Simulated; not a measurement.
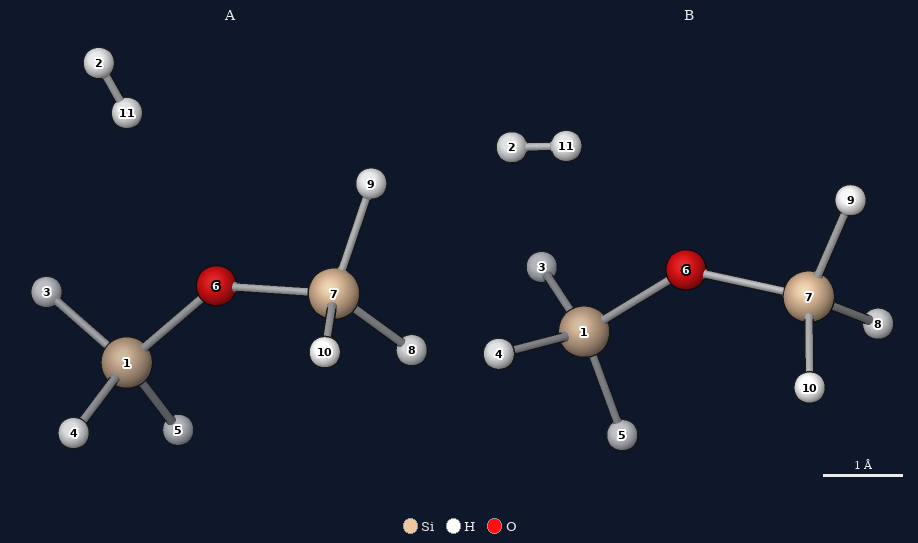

Two geometries of Si2H8O, drawn at one scale. One is the start of a relaxation, the other its converged end. Style: ball-and-stick. Shown from a free direction.

These are results of RKS PBE/def2-SVP, not measurements. Set-up: no spin polarisation; force threshold 0.03 eV/Å; at most 50 steps.

Which geometry has the lower energy?

Answer. Structure A is the relaxed one. The run was meant to prepare an end point of a later path (reaction) calculation, from a guessed geometry; whether the relaxed structure still is that end point isn't judged here. H2 moves most after the best rigid fit: 1.36 Å. Largest moves by element: H 1.36 Å, Si 0.46 Å, O 0.32 Å. Near-neighbour distances that change, for instance: H2–H11 0.721 → 0.770 Å, Si1–H4 1.502 → 1.507 Å. Among the angles between lasting bonds that change: H3–Si1–O6 110.3° → 107.7°. Among other motions, groups turn about Si1–O6 by about 40°. Over 22 accepted moves (25 points after the start) the energy falls by 4.14 kcal/mol. Largest force component: 1.7 eV/Å at the start, 0.022 eV/Å at the end. The line search rejected the trial steps at points 4, 14, 22 of the run, counted from 0. The forces were under the threshold at step 13 (counted from 0), but the run went on from there. The run took 28 s on 2 threads of Arm Neoverse V2 (shared host), peak memory 0.12 GiB.

Limits of the set-up: the start holds two separate molecules, 2.2 Å apart at their closest, whose relative position is a soft coordinate and is computed without a dispersion correction.
